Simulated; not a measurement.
**Geometry relaxation, with input and output: CH₅LiOSi (part 2 of 3)**

Continued. System: CH₅LiOSi. Method: RKS PBE-D4/def2-SVP.

Geometry of the input (Å):
```
Li 0.9734  -0.6195  -0.5239
O  -1.3225  0.1064  1.1067
Si -0.3395  0.6318  -0.0404
C  -2.3550  -0.3559  2.2630
H  0.3845  1.8835  0.3695
H  -1.0824  0.9884  -1.2974
H  0.3117  -1.9577  -1.0711
H  1.8887  -0.9952  0.7208
H  1.9132  -0.0345  -1.6653
```

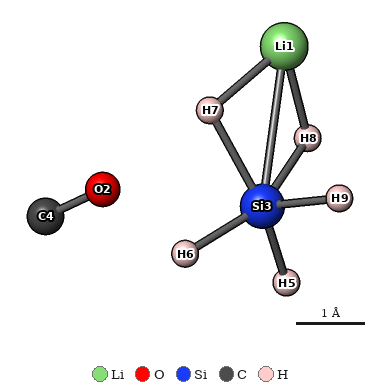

The geometry at step 20 of the log (ball-and-stick view, seen at an oblique angle; atoms are numbered from 1 in the order of the input).

**Output, continued**
```
Atom 6 at    -0.215453    -0.727717    -0.990403 Å, force    -0.000575     0.000678     0.000348 eV/Å
Atom 7 at     0.683953     0.588469     0.614454 Å, force    -0.000186     0.000891    -0.000140 eV/Å
Atom 8 at     1.803866    -0.043474    -1.770810 Å, force     0.000062    -0.000376     0.000441 eV/Å
Dipole moment:    -0.491992    -0.651148     0.886091 e Å
```

**Trajectory as extended XYZ (Å, eV, eV/Å), 51 of the 70 frames kept, from step=1 to step=70**
```
9
Properties=species:S:1:pos:R:3:forces:R:3 step=1 energy=-11219.27781
Li    0.9734   -0.6195   -0.5239    3.8981  -3.6271  -1.4831
O    -1.3225    0.1064    1.1067   -6.5287  -2.3908   7.0267
Si   -0.3395    0.6318   -0.0404   -1.7804   3.3070  -0.2084
C    -2.3550   -0.3559    2.2630    4.4834   1.8439  -4.9331
H     0.3845    1.8835    0.3695    0.2353  -0.0712   0.2185
H    -1.0824    0.9884   -1.2974   -0.0949  -0.2730  -0.1572
H     0.3117   -1.9577   -1.0711   -1.1406   0.2315  -0.9073
H     1.8887   -0.9952    0.7208    0.3837   1.1621   0.8250
H     1.9132   -0.0345   -1.6653    0.5441  -0.1823  -0.3811
9
Properties=species:S:1:pos:R:3:forces:R:3 step=2 energy=-11222.11644
Li    1.0508   -0.7044   -0.5464    2.5811  -2.8829  -0.7234
O    -1.3989    0.1027    1.1759   -6.9421  -2.2287   7.3028
Si   -0.3776    0.6085    0.0056    0.4369   1.7512  -1.3242
C    -2.2940   -0.3256    2.1931    4.8171   2.0181  -5.3198
H     0.3902    1.8505    0.4022   -0.2542  -0.1338   0.3171
H    -1.0937    0.9450   -1.2841   -0.2724  -0.1451   0.2961
H     0.1665   -1.9172   -1.1981   -0.7682   0.6447  -0.5357
H     1.9423   -0.8333    0.8197   -0.0301   1.0955   0.3033
H     1.9864   -0.0788   -1.7059    0.4319  -0.1192  -0.3162
9
Properties=species:S:1:pos:R:3:forces:R:3 step=4 energy=-11224.98077
Li    1.2388   -0.9275   -0.5921    1.1164  -1.6778  -0.0814
O    -1.5082    0.1130    1.2665   -3.0134  -0.1708   2.7424
Si   -0.3448    0.5654   -0.0001    1.6066  -0.4250  -1.1853
C    -2.2620   -0.2784    2.1397    1.7778   0.5292  -1.8476
H     0.3407    1.8383    0.4538   -0.4202  -0.1468   0.3002
H    -1.1444    0.9320   -1.2340   -0.2933  -0.0696   0.4441
H     0.0355   -1.8262   -1.2963   -0.5016   0.9358  -0.0843
H     1.9517   -0.6566    0.8811   -0.4822   0.9480  -0.0621
H     2.0648   -0.1126   -1.7568    0.2099   0.0770  -0.2261
9
Properties=species:S:1:pos:R:3:forces:R:3 step=5 energy=-11225.97867
Li    1.3573   -1.0808   -0.6140    0.8404  -1.2509  -0.0677
O    -1.5474    0.1314    1.2912   -1.4222   0.3838   1.0452
Si   -0.2718    0.5052   -0.0319    1.8439  -0.7589  -1.2148
C    -2.2671   -0.2643    2.1365    0.4552  -0.1016  -0.3458
H     0.3071    1.8175    0.4783   -0.2962  -0.2970   0.1633
H    -1.1641    0.9196   -1.1936   -0.0768  -0.1633   0.4123
H    -0.0376   -1.7270   -1.3192   -0.3182   1.1784   0.3355
H     1.9075   -0.5397    0.8911   -0.9058   0.8201  -0.3322
H     2.0883   -0.1146   -1.7764   -0.1203   0.1893   0.0043
9
Properties=species:S:1:pos:R:3:forces:R:3 step=7 energy=-11228.71976
Li    1.5856   -1.3571   -0.6665    0.2400  -0.1958  -0.1063
O    -1.5905    0.1448    1.3219    0.1143   0.2103  -0.2132
Si   -0.0013    0.3534   -0.1884    2.5007  -0.3488  -2.0130
C    -2.2673   -0.2716    2.1407   -0.6133  -0.3899   0.7486
H     0.3102    1.7207    0.4836   -0.0882  -0.5984  -0.0966
H    -1.1234    0.8457   -1.1458    0.3348  -0.3405   0.3838
H    -0.1662   -1.4303   -1.1869    0.2629   1.2288   1.3782
H     1.6266   -0.3358    0.8502   -1.6737   0.0471  -0.8222
H     1.9985   -0.0223   -1.7469   -1.0775   0.3873   0.7406
9
Properties=species:S:1:pos:R:3:forces:R:3 step=8 energy=-11230.08353
Li    1.6419   -1.4172   -0.6838    0.0348  -0.1037   0.0248
O    -1.5900    0.1267    1.3312    0.0840   0.0402  -0.0953
Si    0.1504    0.3270   -0.3077    1.8471  -0.1157  -1.5641
C    -2.2752   -0.2747    2.1492   -0.4096  -0.2138   0.4750
H     0.3235    1.6776    0.4701    0.1313  -0.5362  -0.2861
H    -1.0889    0.8155   -1.1350    0.5225  -0.2976   0.1586
H    -0.1703   -1.3256   -1.0767    0.5721   0.9111   1.1919
H     1.4836   -0.3160    0.8026   -1.2915  -0.2267  -0.9258
H     1.8971    0.0340   -1.6879   -1.4906   0.5425   1.0209
9
Properties=species:S:1:pos:R:3:forces:R:3 step=9 energy=-11231.19930
Li    1.6705   -1.4562   -0.6880   -0.0998  -0.1039   0.1435
O    -1.5915    0.1076    1.3427   -0.1593  -0.0949   0.1912
Si    0.2732    0.3181   -0.4110    1.0846   0.2416  -1.0856
C    -2.2899   -0.2742    2.1619   -0.1107  -0.0353   0.1163
H     0.3505    1.6398    0.4393    0.3338  -0.3948  -0.3688
H    -1.0386    0.7920   -1.1394    0.5783  -0.2454  -0.0904
H    -0.1317   -1.2533   -0.9918    0.6066   0.3647   0.7409
H     1.3876   -0.3258    0.7346   -0.6472  -0.4017  -0.6838
H     1.7420    0.0993   -1.5864   -1.5863   0.6698   1.0367
9
Properties=species:S:1:pos:R:3:forces:R:3 step=11 energy=-11232.01578
Li    1.7069   -1.4802   -0.7071   -0.2109   0.0142   0.1781
O    -1.7220    0.0367    1.4956    0.1373   0.0561  -0.1508
Si    0.3678    0.3518   -0.5125   -0.1159   0.0053   0.0989
C    -2.4469   -0.2927    2.3100   -0.2091  -0.0858   0.2300
H     0.5436    1.6390    0.3261   -0.0580  -0.1052  -0.1451
H    -0.8937    0.7618   -1.3071    0.1574   0.0265   0.0998
H    -0.0153   -1.2260   -0.8626    0.0417  -0.0569  -0.1256
H     1.2940   -0.4270    0.6252    0.1437   0.0052  -0.0096
H     1.5377    0.2840   -1.5057    0.1140   0.1406  -0.1757
9
Properties=species:S:1:pos:R:3:forces:R:3 step=12 energy=-11232.04127
Li    1.6840   -1.5130   -0.6694   -0.1647   0.0241   0.1320
O    -1.7267   -0.0642    1.5541   -0.7077  -0.1770   0.7171
Si    0.3865    0.3590   -0.5328   -0.0375   0.1007  -0.0212
C    -2.5248   -0.2569    2.3592    0.6682   0.1660  -0.6765
H     0.5634    1.6452    0.2958   -0.0660  -0.0403  -0.0628
H    -0.8658    0.7730   -1.3281    0.0555   0.0339   0.0754
H    -0.0116   -1.2107   -0.8928    0.0805  -0.0973  -0.0600
H     1.3137   -0.4019    0.6131    0.1159  -0.0758  -0.0198
H     1.5535    0.3168   -1.5372    0.0557   0.0656  -0.0842
9
Properties=species:S:1:pos:R:3:forces:R:3 step=13 energy=-11232.06209
Li    1.6833   -1.5325   -0.6583   -0.0011  -0.1880   0.1019
O    -1.8531   -0.0958    1.6823   -0.0979  -0.0292   0.1017
Si    0.4330    0.3651   -0.5770   -0.0079   0.1511  -0.0744
C    -2.6572   -0.2603    2.4775    0.1191   0.0295  -0.1205
H     0.5774    1.6517    0.2521    0.0438  -0.0514   0.0135
H    -0.8279    0.7940   -1.3448    0.0229  -0.0641  -0.0102
H     0.0338   -1.2106   -0.9529    0.0267  -0.0034   0.0129
H     1.3763   -0.3913    0.5726   -0.0027  -0.0215  -0.0205
H     1.6066    0.3270   -1.5894   -0.1029   0.1769  -0.0044
9
Properties=species:S:1:pos:R:3:forces:R:3 step=15 energy=-11232.08156
Li    1.6476   -1.5755   -0.6038   -0.0197  -0.0474   0.0428
O    -1.8433   -0.1220    1.6877    0.0169  -0.0052  -0.0121
Si    0.4415    0.3759   -0.5903   -0.0201   0.1012  -0.0367
C    -2.6582   -0.2553    2.4757    0.0047   0.0059  -0.0073
H     0.5865    1.6498    0.2525    0.0036  -0.0175   0.0231
H    -0.8252    0.7883   -1.3516   -0.0108  -0.0263   0.0067
H     0.0421   -1.2047   -0.9635    0.0288  -0.0096   0.0019
H     1.3847   -0.3854    0.5620    0.0100  -0.0211  -0.0195
H     1.5964    0.3762   -1.6069   -0.0134   0.0199   0.0011
9
Properties=species:S:1:pos:R:3:forces:R:3 step=16 energy=-11232.08575
Li    1.6036   -1.5952   -0.5544    0.0352  -0.0830   0.0136
O    -1.7685   -0.1702    1.6477   -0.4260  -0.0304   0.3909
Si    0.4292    0.3861   -0.5850    0.0304   0.0182  -0.0365
C    -2.6146   -0.2223    2.4196    0.4297   0.0309  -0.3944
H     0.5709    1.6515    0.2697   -0.0050  -0.0137   0.0153
H    -0.8446    0.7877   -1.3386   -0.0081  -0.0155   0.0119
H     0.0397   -1.1999   -0.9576   -0.0523   0.0095  -0.0225
H     1.3768   -0.3839    0.5618    0.0018   0.0425   0.0390
H     1.5797    0.3936   -1.6014   -0.0058   0.0415  -0.0172
9
Properties=species:S:1:pos:R:3:forces:R:3 step=18 energy=-11232.09889
Li    1.5049   -1.7124   -0.4046   -0.0661   0.0517   0.0304
O    -1.7266   -0.2181    1.6367    0.0728  -0.0109  -0.0582
Si    0.4524    0.4096   -0.6180    0.0499  -0.0474  -0.0183
C    -2.5835   -0.2174    2.3896   -0.0726   0.0070   0.0601
H     0.5523    1.6459    0.2809    0.0363   0.0222   0.0030
H    -0.8562    0.7864   -1.3195   -0.0037  -0.0023  -0.0425
H     0.0426   -1.1842   -1.0007    0.0819  -0.0034   0.0392
H     1.4071   -0.3515    0.5498   -0.0115  -0.0604  -0.0670
H     1.5790    0.4891   -1.6522   -0.0871   0.0435   0.0532
9
Properties=species:S:1:pos:R:3:forces:R:3 step=19 energy=-11232.10392
Li    1.4026   -1.8035   -0.2657   -0.1415   0.2108   0.0113
O    -1.6855   -0.3012    1.6452   -0.3696   0.0285   0.3096
Si    0.4721    0.4320   -0.6474    0.0270  -0.1169   0.0392
C    -2.5705   -0.1927    2.3649    0.3737  -0.0356  -0.3094
H     0.5525    1.6470    0.2842    0.0161   0.0190  -0.0185
H    -0.8595    0.7853   -1.3202    0.0111   0.0159  -0.0242
H     0.0603   -1.1700   -1.0325    0.1314  -0.0326   0.0482
H     1.4322   -0.3329    0.5264    0.0065  -0.1088  -0.0937
H     1.5678    0.5833   -1.6929   -0.0546   0.0196   0.0375
9
Properties=species:S:1:pos:R:3:forces:R:3 step=20 energy=-11232.10718
Li    1.4079   -1.7774   -0.2844   -0.0728   0.0806   0.0208
O    -1.6764   -0.3482    1.6624   -0.6626   0.1293   0.5130
Si    0.4664    0.4267   -0.6395    0.0124  -0.0184  -0.0009
C    -2.5765   -0.1564    2.3507    0.6677  -0.1335  -0.5152
H     0.5572    1.6510    0.2802   -0.0027  -0.0040  -0.0046
H    -0.8567    0.7881   -1.3263    0.0051   0.0007   0.0042
H     0.0603   -1.1713   -1.0259    0.0687  -0.0135   0.0279
H     1.4272   -0.3372    0.5273   -0.0005  -0.0557  -0.0508
H     1.5628    0.5720   -1.6825   -0.0153   0.0145   0.0056
9
Properties=species:S:1:pos:R:3:forces:R:3 step=22 energy=-11232.09630 accepted=F
Li    1.3066   -1.8305   -0.1666   -0.0751   0.1212   0.0008
O    -1.6322   -0.5035    1.7063   -1.6995   0.8621   1.0334
Si    0.4818    0.4382   -0.6593   -0.0399  -0.0346   0.0538
C    -2.5427   -0.0353    2.2565    1.7203  -0.8743  -1.0450
H     0.5348    1.6296    0.3051    0.0180   0.0223  -0.0120
H    -0.8738    0.7699   -1.2952    0.0045   0.0139  -0.0273
H     0.0925   -1.1657   -1.0625    0.0875  -0.0216   0.0242
H     1.4634   -0.3288    0.4959    0.0112  -0.0684  -0.0626
H     1.5417    0.6734   -1.7182   -0.0269  -0.0206   0.0347
9
Properties=species:S:1:pos:R:3:forces:R:3 step=23 energy=-11232.11498
Li    1.3637   -1.8106   -0.2276    0.0010  -0.0136   0.0062
O    -1.6980   -0.3857    1.7010    0.1614  -0.0648  -0.1073
Si    0.4789    0.4250   -0.6496    0.0786  -0.0216  -0.0582
C    -2.5986   -0.0893    2.3346   -0.1409   0.0561   0.0939
H     0.5492    1.6221    0.3055   -0.0244  -0.0091   0.0129
H    -0.8671    0.7576   -1.3035   -0.0128  -0.0022   0.0261
H     0.1215   -1.1805   -1.0688   -0.0381   0.0249  -0.0029
H     1.4826   -0.3495    0.4788   -0.0182   0.0370   0.0199
H     1.5398    0.6583   -1.7085   -0.0067  -0.0066   0.0095
9
Properties=species:S:1:pos:R:3:forces:R:3 step=24 energy=-11232.11606
Li    1.3240   -1.8081   -0.1941   -0.0130  -0.0066   0.0149
O    -1.6390   -0.4638    1.6913   -0.6775   0.2942   0.4383
Si    0.4752    0.4298   -0.6489   -0.0412   0.0427   0.0135
C    -2.5449   -0.0524    2.2676    0.6920  -0.3053  -0.4450
H     0.5348    1.6269    0.3081    0.0092   0.0101  -0.0046
H    -0.8751    0.7663   -1.2937    0.0015   0.0058  -0.0133
H     0.0941   -1.1696   -1.0609    0.0366  -0.0098   0.0258
H     1.4639   -0.3334    0.4968   -0.0086  -0.0369  -0.0255
H     1.5392    0.6516   -1.7042    0.0010   0.0058  -0.0040
9
Properties=species:S:1:pos:R:3:forces:R:3 step=26 energy=-11232.11244 accepted=F
Li    1.2437   -1.8229   -0.1156   -0.0027  -0.0077   0.0061
O    -1.6202   -0.6025    1.7490   -1.1641   0.8312   0.5786
Si    0.4730    0.4417   -0.6532    0.0791   0.0340  -0.0894
C    -2.4930    0.0204    2.1829    1.1936  -0.8455  -0.5968
H     0.5341    1.6346    0.3090   -0.0236  -0.0018   0.0120
H    -0.8795    0.7713   -1.2969   -0.0152   0.0043   0.0217
H     0.1082   -1.1609   -1.0796   -0.0084   0.0053   0.0515
H     1.4794   -0.3239    0.4796   -0.0487  -0.0178   0.0065
H     1.5262    0.6895   -1.7131   -0.0099  -0.0021   0.0098
9
Properties=species:S:1:pos:R:3:forces:R:3 step=27 energy=-11232.12371
Li    1.2717   -1.8129   -0.1454   -0.0274   0.0166   0.0152
O    -1.5903   -0.5536    1.6966   -0.2059   0.1077   0.1233
Si    0.4650    0.4432   -0.6471    0.0141  -0.0080  -0.0078
C    -2.4769   -0.0273    2.1942    0.2152  -0.1213  -0.1242
H     0.5324    1.6474    0.3007    0.0014   0.0011   0.0010
H    -0.8789    0.7862   -1.3025   -0.0010  -0.0007  -0.0018
H     0.0754   -1.1591   -1.0427    0.0050   0.0005  -0.0044
H     1.4390   -0.3266    0.5078    0.0049   0.0001  -0.0047
H     1.5348    0.6501   -1.6996   -0.0063   0.0040   0.0033
9
Properties=species:S:1:pos:R:3:forces:R:3 step=29 energy=-11232.12541 accepted=F
Li    1.0884   -1.8180    0.0188   -0.0369   0.0486   0.0062
O    -1.5211   -0.7405    1.7360   -1.1445   0.9748   0.4837
Si    0.4695    0.4735   -0.6676    0.0581  -0.0083  -0.0445
C    -2.3590   -0.0233    2.0882    1.1762  -1.0015  -0.4973
H     0.5415    1.6873    0.2686   -0.0008  -0.0012   0.0117
H    -0.8677    0.8279   -1.3317   -0.0095  -0.0092   0.0016
H     0.0565   -1.1301   -1.0436   -0.0170   0.0028   0.0181
H     1.4214   -0.2962    0.5089   -0.0202  -0.0020   0.0134
H     1.5426    0.6667   -1.7157   -0.0054  -0.0041   0.0070
9
Properties=species:S:1:pos:R:3:forces:R:3 step=30 energy=-11232.13156
Li    1.1451   -1.8178   -0.0312   -0.0235   0.0151   0.0127
O    -1.5442   -0.6762    1.7218   -0.3640   0.2640   0.1784
Si    0.4690    0.4641   -0.6620    0.0447  -0.0030  -0.0354
C    -2.4001   -0.0282    2.1270    0.3862  -0.2863  -0.1860
H     0.5386    1.6744    0.2785    0.0024  -0.0036   0.0096
H    -0.8710    0.8147   -1.3223   -0.0058  -0.0110   0.0000
H     0.0657   -1.1397   -1.0442   -0.0254   0.0089  -0.0003
H     1.4287   -0.3070    0.5060   -0.0096   0.0158   0.0167
H     1.5403    0.6631   -1.7117   -0.0049   0.0002   0.0041
9
Properties=species:S:1:pos:R:3:forces:R:3 step=31 energy=-11232.13630
Li    1.0865   -1.8074    0.0140   -0.0295   0.0093   0.0204
O    -1.5172   -0.7355    1.7297   -0.4317   0.3519   0.1911
Si    0.4723    0.4748   -0.6698    0.0002   0.0094  -0.0121
C    -2.3543   -0.0373    2.0917    0.4597  -0.3783  -0.2015
H     0.5473    1.6874    0.2678   -0.0106   0.0169  -0.0167
H    -0.8651    0.8237   -1.3367    0.0040   0.0314   0.0006
H     0.0422   -1.1258   -1.0372    0.0228  -0.0106   0.0176
H     1.4115   -0.2908    0.5188   -0.0060  -0.0213  -0.0121
H     1.5491    0.6582   -1.7163   -0.0089  -0.0087   0.0126
9
Properties=species:S:1:pos:R:3:forces:R:3 step=33 energy=-11232.15886
Li    0.8741   -1.7760    0.1837   -0.0623   0.0685   0.0176
O    -1.4082   -0.8854    1.7135    0.8351  -0.8055  -0.3036
Si    0.4717    0.5096   -0.6874    0.0464  -0.0038  -0.0530
C    -2.1987   -0.1245    2.0022   -0.7964   0.7589   0.2947
H     0.5667    1.7524    0.2098    0.0083   0.0035  -0.0059
H    -0.8407    0.8904   -1.3884    0.0075   0.0122  -0.0073
H    -0.0188   -1.0861   -1.0054    0.0208  -0.0065   0.0355
H     1.3514   -0.2514    0.5511   -0.0247  -0.0219  -0.0114
H     1.5747    0.6185   -1.7172   -0.0346  -0.0054   0.0334
9
Properties=species:S:1:pos:R:3:forces:R:3 step=34 energy=-11232.18859
Li    0.7230   -1.7506    0.3033   -0.1048   0.2034  -0.0174
O    -1.3219   -0.9543    1.6743   -0.3736   0.3265   0.1555
Si    0.4797    0.5333   -0.7075    0.0596  -0.0992  -0.0092
C    -2.1386   -0.2103    1.9956    0.4323  -0.4015  -0.1666
H     0.5903    1.7893    0.1721    0.0008   0.0067  -0.0328
H    -0.8198    0.9265   -1.4288    0.0268   0.0290  -0.0040
H    -0.0525   -1.0590   -0.9875    0.0385  -0.0142   0.0447
H     1.3149   -0.2253    0.5665   -0.0241  -0.0434  -0.0228
H     1.5970    0.5979   -1.7259   -0.0555  -0.0074   0.0526
9
Properties=species:S:1:pos:R:3:forces:R:3 step=35 energy=-11232.21301
Li    0.5669   -1.6966    0.4144   -0.0853   0.2145  -0.0386
O    -1.2618   -1.0346    1.6665    0.0478  -0.0220  -0.0313
Si    0.4870    0.5457   -0.7246    0.0919  -0.0676  -0.0107
C    -2.0733   -0.2858    1.9773    0.0261  -0.0555   0.0074
H     0.6078    1.8171    0.1322    0.0183   0.0093  -0.0099
H    -0.7957    0.9689   -1.4603    0.0082  -0.0282  -0.0205
H    -0.0686   -1.0433   -0.9854    0.0137   0.0253   0.0885
H     1.2967   -0.2023    0.5735   -0.0789  -0.0658  -0.0258
H     1.6131    0.5781   -1.7316   -0.0419  -0.0100   0.0408
9
Properties=species:S:1:pos:R:3:forces:R:3 step=37 energy=-11232.23847
Li    0.4030   -1.5742    0.5130    0.0799   0.0718  -0.0594
O    -1.1951   -1.1676    1.6963   -0.4890   0.3437   0.2108
Si    0.5013    0.5752   -0.7851    0.1239   0.1340   0.1553
C    -2.0692   -0.5262    2.0909    0.4229  -0.3645  -0.1516
H     0.7027    1.8765    0.0147    0.0084   0.0432  -0.0725
H    -0.7070    1.1099   -1.5896    0.0462  -0.3039   0.0164
H    -0.1197   -1.0005   -0.9432   -0.1395   0.2084  -0.1150
H     1.1894   -0.1189    0.6049   -0.0198  -0.1020  -0.0173
H     1.6667    0.4730   -1.7401   -0.0328  -0.0308   0.0333
9
Properties=species:S:1:pos:R:3:forces:R:3 step=38 energy=-11232.26618
Li    0.3955   -1.5326    0.5002   -0.0323  -0.0296  -0.0718
O    -1.2411   -1.0607    1.6221   -0.0354  -0.0950   0.0764
Si    0.5456    0.5857   -0.7732   -0.0213   0.1451   0.0578
C    -2.1572   -0.6710    2.1939    0.0072   0.0138  -0.0202
H     0.8149    1.9263   -0.0624    0.0576   0.0526  -0.0514
H    -0.7401    1.0356   -1.4783    0.0120  -0.0229  -0.0203
H    -0.0844   -0.9944   -0.9883    0.0259  -0.0424   0.0816
H     1.1738   -0.0874    0.6164   -0.0445  -0.0038   0.0034
H     1.6650    0.4457   -1.7685    0.0308  -0.0177  -0.0554
```

Time and hardware: the run behind this (9 atoms in its input) took 1.9 min (wall time) on 2 threads of Arm Neoverse V2. Command: `dft run in.yaml --threads 2 --pin off --events-out ev --progress --plain --max-ram 4352MiB`. The host was shared with other jobs. The program was a development build.
